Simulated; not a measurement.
# Run report: GaBiH₂, geometry relaxation (part 1 of 3)

- system: GaBiH₂ (slab, 8 atoms in the cell)
- method: DFT PBE+D3(BJ), scalar-relativistic, plane waves, PAW, no spin polarisation

The input holds or restrains some coordinates.

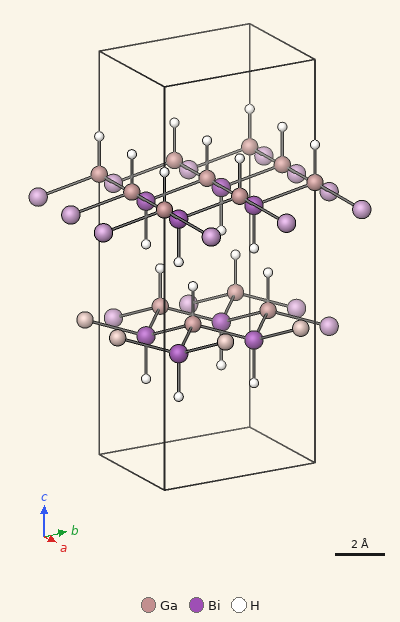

*The starting structure (ball-and-stick view of the 2 × 2 repeat of the cell, with the vacuum cut short, seen slightly off an axis; neighbours outside the cell are drawn fainter).*

## Input
```yaml
crystal:
  lattice:
    - [4.5372803709, 0.0, 0.0]
    - [-2.2686401855, 3.9294000653, 0.0]
    - [0.0, 0.0, 25.8582414337]
  atoms:
    - { symbol: Ga, position: [0.3333333333, 0.6666666667, 0.274061895] }
    - { symbol: Bi, position: [0.6666666667, 0.3333333333, 0.2433066638] }
    - { symbol: H, position: [0.3333333333, 0.6666666667, 0.3349080459] }
    - { symbol: H, position: [0.6666666667, 0.3333333333, 0.1740257554] }
    - { symbol: Ga, position: [1.0, 1.0, 0.4916203918] }
    - { symbol: Bi, position: [0.6666666667, 1.3333333333, 0.4599188925] }
    - { symbol: H, position: [1.0, 1.0, 0.5523980983] }
    - { symbol: H, position: [0.6666666667, 1.3333333333, 0.3907249194] }
basis:
  ecutwfc: 420
kpoints:
  mp_grid: { grid: [6, 6, 1] }
hamiltonian:
  xc: pbe
  dispersion: d3bj
scf:
  occupations: { method: gaussian, width: 0.05 }
output:
  forces: true
  eigenvalues: true
  write_density: true
  write_potential: true
  elf: true
  volumetric_format: npy
relax:
  adjacent_minimum: "off"
  f_tol: 0.003
  max_steps: 20
  constraints: [{ site: 3 }, { sites: [0, 1, 2, 4, 5, 6, 7], fix: xy }]
efield:
  axis: 3
  dipole_correction: true
  ramp_width: 0.04
```

Launch command:
```bash
dft run input.yaml --threads 1 --pin off --max-ram 3072MiB --backend cpu --events-out ev --progress --plain --runs-dir out
```

## Output
```
Engine: dft, aarch64-unknown-linux-gnu
Pseudopotentials: kind: paw
Pseudopotential: Ga, paw, valence charge 13, recommended cutoff 420 eV (normal), Ga.paw
Pseudopotential: Bi, paw, valence charge 15, recommended cutoff 420 eV (normal), Bi.paw
Pseudopotential: H, paw, valence charge 1, recommended cutoff 420 eV (normal), H.paw
Functional definition: PBE
  parameter kappa = 0.804
  parameter beta = 0.06672455060314922
  exchange = pbe_x(kappa = kappa, mu = beta*pi^2/3)
  correlation = pbe_c(beta = beta)
Crystal: 8 atoms, lattice volume = 461.021 Å³
Basis set: ecut = 420 eV, 9045 PW (Γ), exchange–correlation on 64×64×360 points (8 copies of the dense FFT grid, shifted against one another)
Bands: 38, of which v1, the nominal top of the filled ones, is band 30 counted from 1 (29 counted from 0)
Symmetry: 6 space group operations
Space group: P3m1 (ITA 156), of the structure as read, at distance tolerance 7.7e-5 Å
k-points: 7 of 36 (time reversal used)
Non-local potential: Ga, projectors of the file, l = 0: 2, l = 1: 2, l = 2: 3, l = 3: 1
Non-local potential: Bi, projectors of the file, l = 0: 2, l = 1: 2, l = 2: 2, l = 3: 2
Non-local potential: H, projectors of the file, l = 0: 2, l = 1: 1
PAW form: soft (Blöchl's): semilocal exchange-correlation on the pseudo side does not see the compensation charge
PAW one-centre angular grid: Ga, 590 points (default); XC on 64 Gauss nodes
PAW one-centre angular grid: Bi, 590 points (default); XC on 64 Gauss nodes
PAW one-centre angular grid: H, 110 points (default); XC on 64 Gauss nodes
Initial density: superposition of atomic densities (neutral atoms: chi_scale 0, normalization atom), corrected by the library's trained network
Initial wavefunctions: pseudopotential atomic-orbital guess
Functional: x = pbe(κ = 0.804, μ = 0.2195149727645171), c = pbe(β = 0.06672455060314922)
SCF iter   1: F=—  HF=-32421.508592 eV  |F-HF|=—  |Δ(HF+E_count)|=         —  Δρ=1.58e-3  dr2=3.08e-2  ethr=1.77e-3  p=-0.083 e·Å  D=-3.26e-2 V/Å  ΔV_dip=0.84 eV  dr2_dipole=3.44e-3  V_vac-E_F(+/−)=5.61/4.76 eV  ⟨swp⟩=7.6  Hψ=1225  notcnv=0  defer=2
efield: sawtooth ramp at fractional position 0.8432 (placed from the atoms, in the widest stretch of the axis that holds none; the zero of the levels goes with the place), width 0.0400; the density the first Hamiltonian is built on has a dipole p = -0.083 e·Å; the dipole correction subtracts the counter field D = -3.26e-2 V/Å, which shifts the + side's vacuum level by +0.84 eV against the − side's; the planar-averaged density in the ramp window peaks in size at 1.9e-5 e/Å³
preconditioner: auto → LDOS  [insulator: Δε(μ)=0.051 eV  Ē_g=13.381 eV  σ=0.050 eV  W_gap=0.51  n_scr=68 (ndim 8)  ℏωp=10.9 eV  f_vac=0.605  D(μ)=1.34/eV (n_scr^D=4)  ε∞_Penn≈1.7  β→1.0]
SCF iter   2: F=—  HF=-32421.521103 eV  |F-HF|=—  |Δ(HF+E_count)|=   1.25e-2  Δρ=1.80e-3  dr2=5.50e-2  ethr=5.14e-5  p=-0.049 e·Å  D=-1.90e-2 V/Å  ΔV_dip=0.49 eV  dr2_dipole=4.95e-3  V_vac-E_F(+/−)=4.97/4.48 eV  ⟨swp⟩=3.3  Hψ=618  notcnv=0  defer=13
SCF iter   3: F=—  HF=-32421.510211 eV  |F-HF|=—  |Δ(HF+E_count)|=   1.09e-2  Δρ=4.93e-4  dr2=5.75e-3  ethr=5.14e-5  p=-0.067 e·Å  D=-2.63e-2 V/Å  ΔV_dip=0.68 eV  dr2_dipole=1.58e-4  V_vac-E_F(+/−)=5.22/4.54 eV  ⟨swp⟩=3.1  Hψ=503  notcnv=0  defer=13
SCF iter   4: F=—  HF=-32421.509334 eV  |F-HF|=—  |Δ(HF+E_count)|=   8.77e-4  Δρ=1.84e-4  dr2=7.35e-4  ethr=9.58e-6  p=-0.068 e·Å  D=-2.68e-2 V/Å  ΔV_dip=0.69 eV  dr2_dipole=1.65e-4  V_vac-E_F(+/−)=5.19/4.50 eV  ⟨swp⟩=2.0  Hψ=471  notcnv=0  defer=13
SCF iter   5: F=—  HF=-32421.509181 eV  |F-HF|=—  |Δ(HF+E_count)|=   1.53e-4  Δρ=4.74e-5  dr2=1.60e-5  ethr=1.22e-6  p=-0.064 e·Å  D=-2.53e-2 V/Å  ΔV_dip=0.65 eV  dr2_dipole=3.11e-7  V_vac-E_F(+/−)=5.19/4.53 eV  ⟨swp⟩=2.0  Hψ=458  notcnv=0  defer=13
SCF iter   6: F=—  HF=-32421.509253 eV  |F-HF|=—  |Δ(HF+E_count)|=   7.25e-5  Δρ=1.33e-5  dr2=1.06e-6  ethr=2.67e-8  p=-0.065 e·Å  D=-2.55e-2 V/Å  ΔV_dip=0.66 eV  dr2_dipole=1.92e-7  V_vac-E_F(+/−)=5.19/4.53 eV  ⟨swp⟩=2.0  Hψ=390  notcnv=0  defer=13
SCF iter   7: F=—  HF=-32421.509255 eV  |F-HF|=—  |Δ(HF+E_count)|=   1.38e-6  Δρ=5.54e-6  dr2=2.40e-7  ethr=3.75e-10  p=-0.065 e·Å  D=-2.54e-2 V/Å  ΔV_dip=0.66 eV  dr2_dipole=5.05e-8  V_vac-E_F(+/−)=5.19/4.53 eV  ⟨swp⟩=18.0  Hψ=2372  notcnv=0
iter 8 did not close the SCF: its close was put off until two iterations running show no level that it waits for move by more than its bar (scf_convergence_deferred on its scf_iter line)
SCF iter   8: F=-32421.509255 eV  HF=-32421.509255 eV  |F-HF|=5.49e-8  |Δ(HF+E_count)|=   1.76e-7  Δρ=1.45e-6  dr2=2.03e-8  ethr=3.75e-10  p=-0.065 e·Å  D=-2.54e-2 V/Å  ΔV_dip=0.66 eV  dr2_dipole=5.31e-9  V_vac-E_F(+/−)=5.19/4.53 eV  ⟨swp⟩=11.3  Hψ=1988  notcnv=0
SCF iter   9: F=-32421.509255 eV  HF=-32421.509255 eV  |F-HF|=8.19e-9  |Δ(HF+E_count)|=   6.47e-8  Δρ=5.71e-7  dr2=2.42e-9  ethr=3.38e-11  p=-0.065 e·Å  D=-2.54e-2 V/Å  ΔV_dip=0.66 eV  dr2_dipole=7.86e-10  V_vac-E_F(+/−)=5.19/4.53 eV  ⟨swp⟩=8.9  Hψ=1767  notcnv=0
SCF 1 converged in 9 iterations: F = -32421.509255 eV  dr2 = 2.42e-9
  greatest PAW one-centre occupation: 0.994 electrons in one spin orbital (limit 2), on the Ga atom at site 4 (counted from 0), in its partial waves of l = 2
relax step   1: F+E_penalty+E_count = -32421.50925504 eV  Δ(F+E_penalty+E_count) = +0.000e0 eV  max|allowed force component| = 6.559e-2 eV/Å  Δτ_max = 0.0000 Å  (9 SCF iters, dr2 threshold 2.25e-7 eV, accepted)
Initial density: handed on by an earlier stage of this run
Initial wavefunctions: those handed on with the density
iter 1 solved again at ethr=3.55e-4 eV; its pass at ethr=3.10e-3 eV (dr2=2.13e-1 eV) is discarded
SCF iter   1: F=—  HF=-32421.563240 eV  |F-HF|=—  |Δ(HF+E_count)|=         —  Δρ=8.81e-3  dr2=2.17e-1  ethr=3.55e-4  p=-0.065 e·Å  D=-2.54e-2 V/Å  ΔV_dip=0.66 eV  dr2_dipole=3.54e-4  V_vac-E_F(+/−)=5.15/4.50 eV  ⟨swp⟩=1.0  Hψ=1123  notcnv=0  defer=13
efield: sawtooth ramp at fractional position 0.8432 (handed on by an earlier solve), width 0.0400; the density the first Hamiltonian is built on has a dipole p = -0.065 e·Å; the dipole correction subtracts the counter field D = -2.54e-2 V/Å, which shifts the + side's vacuum level by +0.66 eV against the − side's; the planar-averaged density in the ramp window peaks in size at 7.3e-6 e/Å³
preconditioner: auto → LDOS  [insulator: Δε(μ)=0.130 eV  Ē_g=13.336 eV  σ=0.050 eV  W_gap=0.93  n_scr=68 (ndim 8)  ℏωp=10.9 eV  f_vac=0.610  D(μ)=0.32/eV (n_scr^D=2)  ε∞_Penn≈1.7  β→1.0]
SCF iter   2: F=—  HF=-32421.549587 eV  |F-HF|=—  |Δ(HF+E_count)|=   1.37e-2  Δρ=2.96e-3  dr2=1.07e-1  ethr=3.55e-4  p=-0.042 e·Å  D=-1.64e-2 V/Å  ΔV_dip=0.42 eV  dr2_dipole=2.93e-3  V_vac-E_F(+/−)=4.78/4.36 eV  ⟨swp⟩=4.4  Hψ=525  notcnv=0  defer=13
SCF iter   3: F=—  HF=-32421.537520 eV  |F-HF|=—  |Δ(HF+E_count)|=   1.21e-2  Δρ=1.80e-3  dr2=7.94e-2  ethr=1.79e-4  p=-0.063 e·Å  D=-2.47e-2 V/Å  ΔV_dip=0.64 eV  dr2_dipole=5.25e-5  V_vac-E_F(+/−)=5.27/4.63 eV  ⟨swp⟩=5.1  Hψ=575  notcnv=0  defer=13
SCF iter   4: F=—  HF=-32421.524148 eV  |F-HF|=—  |Δ(HF+E_count)|=   1.34e-2  Δρ=6.39e-4  dr2=4.81e-3  ethr=1.32e-4  p=-0.074 e·Å  D=-2.92e-2 V/Å  ΔV_dip=0.75 eV  dr2_dipole=3.41e-4  V_vac-E_F(+/−)=5.20/4.44 eV  ⟨swp⟩=3.0  Hψ=392  notcnv=0  defer=17
SCF iter   5: F=—  HF=-32421.523087 eV  |F-HF|=—  |Δ(HF+E_count)|=   1.06e-3  Δρ=1.95e-4  dr2=4.59e-4  ethr=8.02e-6  p=-0.066 e·Å  D=-2.60e-2 V/Å  ΔV_dip=0.67 eV  dr2_dipole=3.79e-5  V_vac-E_F(+/−)=5.14/4.47 eV  ⟨swp⟩=2.9  Hψ=381  notcnv=0  defer=17
SCF iter   6: F=—  HF=-32421.523016 eV  |F-HF|=—  |Δ(HF+E_count)|=   7.11e-5  Δρ=4.85e-5  dr2=1.37e-5  ethr=7.65e-7  p=-0.068 e·Å  D=-2.67e-2 V/Å  ΔV_dip=0.69 eV  dr2_dipole=6.07e-7  V_vac-E_F(+/−)=5.14/4.45 eV  ⟨swp⟩=2.0  Hψ=286  notcnv=0  defer=17
SCF iter   7: F=—  HF=-32421.523108 eV  |F-HF|=—  |Δ(HF+E_count)|=   9.23e-5  Δρ=1.18e-5  dr2=6.66e-7  ethr=2.29e-8  p=-0.068 e·Å  D=-2.68e-2 V/Å  ΔV_dip=0.69 eV  dr2_dipole=1.24e-7  V_vac-E_F(+/−)=5.14/4.45 eV  ⟨swp⟩=2.0  Hψ=329  notcnv=0  defer=17
iter 8 did not close the SCF: its close was put off until two iterations running show no level that it waits for move by more than its bar (scf_convergence_deferred on its scf_iter line)
SCF iter   8: F=-32421.523110 eV  HF=-32421.523110 eV  |F-HF|=1.12e-7  |Δ(HF+E_count)|=   1.24e-6  Δρ=4.46e-6  dr2=5.63e-8  ethr=4.48e-10  p=-0.068 e·Å  D=-2.68e-2 V/Å  ΔV_dip=0.69 eV  dr2_dipole=2.91e-10  V_vac-E_F(+/−)=5.14/4.44 eV  ⟨swp⟩=17.1  Hψ=2358  notcnv=0
iter 9 did not close the SCF: its close was put off until two iterations running show no level that it waits for move by more than its bar (scf_convergence_deferred on its scf_iter line)
SCF iter   9: F=-32421.523110 eV  HF=-32421.523110 eV  |F-HF|=3.11e-8  |Δ(HF+E_count)|=   1.31e-7  Δρ=1.19e-6  dr2=4.95e-9  ethr=9.38e-11  p=-0.068 e·Å  D=-2.68e-2 V/Å  ΔV_dip=0.69 eV  dr2_dipole=6.92e-10  V_vac-E_F(+/−)=5.14/4.44 eV  ⟨swp⟩=9.0  Hψ=1824  notcnv=0
SCF iter  10: F=-32421.523110 eV  HF=-32421.523110 eV  |F-HF|=4.81e-9  |Δ(HF+E_count)|=   3.03e-8  Δρ=2.70e-7  dr2=2.52e-10  ethr=8.25e-12  p=-0.068 e·Å  D=-2.68e-2 V/Å  ΔV_dip=0.69 eV  dr2_dipole=3.69e-11  V_vac-E_F(+/−)=5.14/4.44 eV  ⟨swp⟩=7.7  Hψ=1638  notcnv=0
SCF 2 converged in 10 iterations: F = -32421.523110 eV  dr2 = 2.52e-10
[... from here on the iterations of each SCF are left out, up to the last one ...]
relax step   2: F+E_penalty+E_count = -32421.52310988 eV  Δ(F+E_penalty+E_count) = -1.385e-2 eV  max|allowed force component| = 1.619e-1 eV/Å  Δτ_max = 0.1949 Å  (10 SCF iters, dr2 threshold 2.69e-7 eV, accepted)
efield: sawtooth ramp at fractional position 0.8432 (handed on by an earlier solve), width 0.0400; the density the first Hamiltonian is built on has a dipole p = -0.068 e·Å; the dipole correction subtracts the counter field D = -2.68e-2 V/Å, which shifts the + side's vacuum level by +0.69 eV against the − side's; the planar-averaged density in the ramp window peaks in size at 2.6e-6 e/Å³
preconditioner: auto → LDOS  [insulator: Δε(μ)=0.106 eV  Ē_g=13.383 eV  σ=0.050 eV  W_gap=0.86  n_scr=68 (ndim 8)  ℏωp=10.9 eV  f_vac=0.615  D(μ)=0.57/eV (n_scr^D=2)  ε∞_Penn≈1.7  β→1.0]
SCF 3 converged in 7 iterations: F = -32421.545199 eV  dr2 = 1.15e-6
relax step   3: F+E_penalty+E_count = -32421.54519899 eV  Δ(F+E_penalty+E_count) = -2.209e-2 eV  max|allowed force component| = 9.068e-2 eV/Å  Δτ_max = 0.1937 Å  (7 SCF iters, dr2 threshold 1.64e-6 eV, accepted)
efield: sawtooth ramp at fractional position 0.8432 (handed on by an earlier solve), width 0.0400; the density the first Hamiltonian is built on has a dipole p = -0.068 e·Å; the dipole correction subtracts the counter field D = -2.65e-2 V/Å, which shifts the + side's vacuum level by +0.69 eV against the − side's; the planar-averaged density in the ramp window peaks in size at 4.9e-6 e/Å³
preconditioner: auto → LDOS  [insulator: Δε(μ)=0.104 eV  Ē_g=13.416 eV  σ=0.050 eV  W_gap=0.85  n_scr=68 (ndim 8)  ℏωp=10.9 eV  f_vac=0.621  D(μ)=0.60/eV (n_scr^D=2)  ε∞_Penn≈1.7  β→1.0]
SCF 4 converged in 7 iterations: F = -32421.564909 eV  dr2 = 1.20e-6
relax step   4: F+E_penalty+E_count = -32421.56490915 eV  Δ(F+E_penalty+E_count) = -1.971e-2 eV  max|allowed force component| = 2.548e-2 eV/Å  Δτ_max = 0.1980 Å  (7 SCF iters, dr2 threshold 2.58e-6 eV, accepted)
efield: sawtooth ramp at fractional position 0.8432 (handed on by an earlier solve), width 0.0400; the density the first Hamiltonian is built on has a dipole p = -0.067 e·Å; the dipole correction subtracts the counter field D = -2.62e-2 V/Å, which shifts the + side's vacuum level by +0.68 eV against the − side's; the planar-averaged density in the ramp window peaks in size at 4.8e-6 e/Å³
preconditioner: auto → LDOS  [insulator: Δε(μ)=0.111 eV  Ē_g=13.430 eV  σ=0.050 eV  W_gap=0.88  n_scr=68 (ndim 8)  ℏωp=10.9 eV  f_vac=0.627  D(μ)=0.51/eV (n_scr^D=2)  ε∞_Penn≈1.7  β→1.0]
SCF 5 converged in 9 iterations: F = -32421.580056 eV  dr2 = 9.77e-9
relax step   5: F+E_penalty+E_count = -32421.58005559 eV  Δ(F+E_penalty+E_count) = -1.515e-2 eV  max|allowed force component| = 2.430e-2 eV/Å  Δτ_max = 0.1942 Å  (9 SCF iters, dr2 threshold 5.12e-8 eV, accepted)
efield: sawtooth ramp at fractional position 0.8432 (handed on by an earlier solve), width 0.0400; the density the first Hamiltonian is built on has a dipole p = -0.066 e·Å; the dipole correction subtracts the counter field D = -2.59e-2 V/Å, which shifts the + side's vacuum level by +0.67 eV against the − side's; the planar-averaged density in the ramp window peaks in size at 9.4e-7 e/Å³
preconditioner: auto → LDOS  [insulator: Δε(μ)=0.118 eV  Ē_g=13.454 eV  σ=0.050 eV  W_gap=0.90  n_scr=68 (ndim 8)  ℏωp=10.9 eV  f_vac=0.632  D(μ)=0.44/eV (n_scr^D=2)  ε∞_Penn≈1.7  β→1.0]
SCF 6 converged in 11 iterations: F = -32421.588862 eV  dr2 = 5.41e-11
relax step   6: F+E_penalty+E_count = -32421.58886208 eV  Δ(F+E_penalty+E_count) = -8.806e-3 eV  max|allowed force component| = 1.465e-2 eV/Å  Δτ_max = 0.1907 Å  (11 SCF iters, accepted)
efield: sawtooth ramp at fractional position 0.8432 (handed on by an earlier solve), width 0.0400; the density the first Hamiltonian is built on has a dipole p = -0.065 e·Å; the dipole correction subtracts the counter field D = -2.55e-2 V/Å, which shifts the + side's vacuum level by +0.66 eV against the − side's; the planar-averaged density in the ramp window peaks in size at 3.2e-6 e/Å³
preconditioner: auto → LDOS  [insulator: Δε(μ)=0.112 eV  Ē_g=13.455 eV  σ=0.050 eV  W_gap=0.88  n_scr=68 (ndim 8)  ℏωp=10.9 eV  f_vac=0.634  D(μ)=0.50/eV (n_scr^D=2)  ε∞_Penn≈1.7  β→1.0]
SCF 7 converged in 8 iterations: F = -32421.589395 eV  dr2 = 1.73e-8
relax step   7: F+E_penalty+E_count = -32421.58939455 eV  Δ(F+E_penalty+E_count) = -5.325e-4 eV  max|allowed force component| = 8.882e-3 eV/Å  Δτ_max = 0.0976 Å  (8 SCF iters, dr2 threshold 7.80e-8 eV, accepted)
efield: sawtooth ramp at fractional position 0.8432 (handed on by an earlier solve), width 0.0400; the density the first Hamiltonian is built on has a dipole p = -0.065 e·Å; the dipole correction subtracts the counter field D = -2.54e-2 V/Å, which shifts the + side's vacuum level by +0.66 eV against the − side's; the planar-averaged density in the ramp window peaks in size at 2.4e-6 e/Å³
preconditioner: auto → LDOS  [insulator: Δε(μ)=0.097 eV  Ē_g=13.437 eV  σ=0.050 eV  W_gap=0.82  n_scr=68 (ndim 8)  ℏωp=10.9 eV  f_vac=0.632  D(μ)=0.68/eV (n_scr^D=4)  ε∞_Penn≈1.7  β→1.0]
SCF 8 converged in 7 iterations: F = -32421.589567 eV  dr2 = 6.48e-9
relax step   8: F+E_penalty+E_count = -32421.58956665 eV  Δ(F+E_penalty+E_count) = -1.721e-4 eV  max|allowed force component| = 1.432e-2 eV/Å  Δτ_max = 0.0208 Å  (7 SCF iters, accepted)
efield: sawtooth ramp at fractional position 0.8432 (handed on by an earlier solve), width 0.0400; the density the first Hamiltonian is built on has a dipole p = -0.065 e·Å; the dipole correction subtracts the counter field D = -2.56e-2 V/Å, which shifts the + side's vacuum level by +0.66 eV against the − side's; the planar-averaged density in the ramp window peaks in size at 1.8e-6 e/Å³
preconditioner: auto → LDOS  [insulator: Δε(μ)=0.093 eV  Ē_g=13.431 eV  σ=0.050 eV  W_gap=0.81  n_scr=68 (ndim 8)  ℏωp=10.9 eV  f_vac=0.631  D(μ)=0.73/eV (n_scr^D=4)  ε∞_Penn≈1.7  β→1.0]
SCF 9 converged in 6 iterations: F = -32421.589616 eV  dr2 = 3.43e-8
relax step   9: F+E_penalty+E_count = -32421.58961583 eV  Δ(F+E_penalty+E_count) = -4.918e-5 eV  max|allowed force component| = 6.017e-3 eV/Å  Δτ_max = 0.0153 Å  (6 SCF iters, dr2 threshold 7.54e-8 eV, accepted)
SCF iter   1: F=—  HF=-32421.589562 eV  |F-HF|=—  |Δ(HF+E_count)|=         —  Δρ=5.80e-5  dr2=8.96e-6  ethr=1.47e-7  p=-0.065 e·Å  D=-2.55e-2 V/Å  ΔV_dip=0.66 eV  dr2_dipole=6.64e-8  V_vac-E_F(+/−)=5.19/4.53 eV  ⟨swp⟩=2.0  Hψ=473  notcnv=0  defer=1
efield: sawtooth ramp at fractional position 0.8432 (handed on by an earlier solve), width 0.0400; the density the first Hamiltonian is built on has a dipole p = -0.065 e·Å; the dipole correction subtracts the counter field D = -2.55e-2 V/Å, which shifts the + side's vacuum level by +0.66 eV against the − side's; the planar-averaged density in the ramp window peaks in size at 1.9e-6 e/Å³
preconditioner: auto → LDOS  [insulator: Δε(μ)=0.098 eV  Ē_g=13.434 eV  σ=0.050 eV  W_gap=0.83  n_scr=68 (ndim 8)  ℏωp=10.9 eV  f_vac=0.632  D(μ)=0.67/eV (n_scr^D=4)  ε∞_Penn≈1.7  β→1.0]
SCF iter   2: F=—  HF=-32421.589620 eV  |F-HF|=—  |Δ(HF+E_count)|=   5.74e-5  Δρ=1.53e-5  dr2=1.94e-6  ethr=1.49e-8  p=-0.065 e·Å  D=-2.56e-2 V/Å  ΔV_dip=0.66 eV  dr2_dipole=1.22e-7  V_vac-E_F(+/−)=5.19/4.53 eV  ⟨swp⟩=2.0  Hψ=413  notcnv=0  defer=1
SCF iter   3: F=—  HF=-32421.589619 eV  |F-HF|=—  |Δ(HF+E_count)|=   5.31e-7  Δρ=6.16e-6  dr2=2.97e-7  ethr=3.24e-9  p=-0.065 e·Å  D=-2.55e-2 V/Å  ΔV_dip=0.66 eV  dr2_dipole=4.20e-8  V_vac-E_F(+/−)=5.19/4.53 eV  ⟨swp⟩=2.9  Hψ=415  notcnv=0  defer=1
SCF iter   4: F=—  HF=-32421.589619 eV  |F-HF|=—  |Δ(HF+E_count)|=   8.35e-8  Δρ=1.91e-6  dr2=8.67e-8  ethr=4.94e-10  p=-0.065 e·Å  D=-2.55e-2 V/Å  ΔV_dip=0.66 eV  dr2_dipole=1.09e-8  V_vac-E_F(+/−)=5.19/4.53 eV  ⟨swp⟩=2.0  Hψ=459  notcnv=0  defer=1
SCF iter   5: F=-32421.589619 eV  HF=-32421.589619 eV  |F-HF|=4.20e-9  |Δ(HF+E_count)|=   8.16e-9  Δρ=8.83e-7  dr2=4.68e-9  ethr=1.50e-11  p=-0.065 e·Å  D=-2.55e-2 V/Å  ΔV_dip=0.66 eV  dr2_dipole=5.30e-10  V_vac-E_F(+/−)=5.19/4.53 eV  ⟨swp⟩=11.4  Hψ=1867  notcnv=0
SCF 10 converged in 5 iterations: F = -32421.589619 eV  dr2 = 4.68e-9
relax step  10: F+E_penalty+E_count = -32421.58961919 eV  Δ(F+E_penalty+E_count) = -3.362e-6 eV  max|allowed force component| = 1.615e-3 eV/Å  Δτ_max = 0.0014 Å  (5 SCF iters, accepted)
```

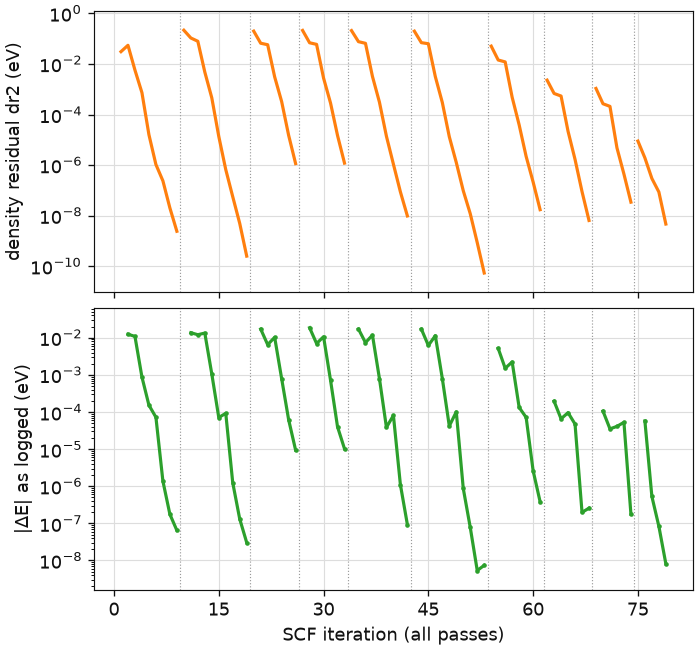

*Convergence of the self-consistent field: density residual dr2 and size of the energy change against the SCF iteration. The dotted lines part the SCF passes of the relaxation: geometry steps, rejected trials and re-solves on a re-selected basis.*

The 10 passes take 5 to 11 iterations each, 79 in all.

Cost: the PBE+D3(BJ) relaxation behind this (8 atoms in its input) took 4.6 min of wall time on one thread of Arm Neoverse N1, with a peak memory of 0.57 GiB. The host was shared with other jobs. The program was a development build.
